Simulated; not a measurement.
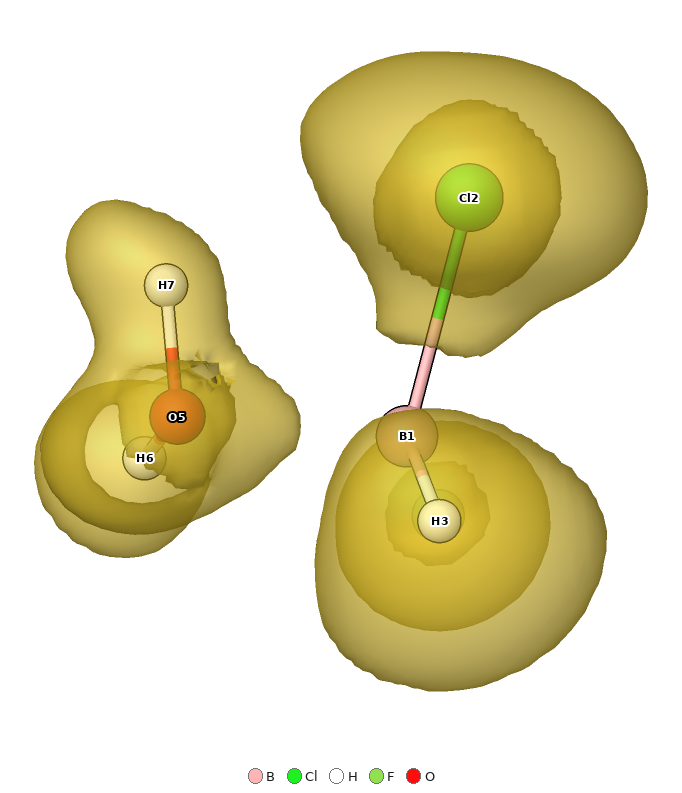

*BClFH···H2O. Isosurface of the ELF at 0.75 (yellow), seen at a tilt. Only the valence region is drawn (cores and ρ < 0.01 e/Å³ removed).*

All numbers below come from RKS PBE/def2-SVP.

Input file:

```
crystal:
  periodic: [false, false, false]
  atoms:
    - { symbol: B, position_ang: [0.042304, 0.318366, 0.07713] }
    - { symbol: Cl, position_ang: [-0.070277, 0.629069, 1.87841] }
    - { symbol: H, position_ang: [1.100955, 0.430037, -0.489984] }
    - { symbol: F, position_ang: [-1.098338, 0.188233, -0.582755] }
    - { symbol: O, position_ang: [0.209688, -2.237904, 0.513212] }
    - { symbol: H, position_ang: [-0.690761, -2.456329, 0.197786] }
    - { symbol: H, position_ang: [0.043329, -1.901072, 1.431901] }
basis:
  gaussian: { orbitals: def2-SVP }
hamiltonian:
  xc: pbe
relax:
  f_tol: 0.03
  max_steps: 50
output:
  orbitals: {}
```

Launched as:

```sh
dft run input.yaml --threads 1 --pin off --max-ram 2048MiB --backend cpu --events-out ev --progress --plain --runs-dir out
```

The fields are those of the run's last geometry, not of the input's.

Where are the electrons localised?

The surface consists of one region around a hydrogen nucleus, one region on Cl in which the atom's valence shell and bonds are merged, one region on F in which the atom's valence shell and bonds are merged and one joined region spread over several atoms (H, O), in which their bonds and any lone pairs are merged.

Values along some short contacts:
B1···O5 (1.73 Å): the ELF peaks at about 0.90 between the atoms. B–F (1.37 Å): the ELF peaks at about 0.85 between the atoms, as expected for a polar covalent bond.

Cost: the PBE/def2-SVP relaxation behind this (7 atoms in its input) needed 7.3 s on one thread of AMD EPYC 9R45 (Zen 5), with a peak memory of 0.16 GiB. The host was shared with other jobs. The program was a development build.
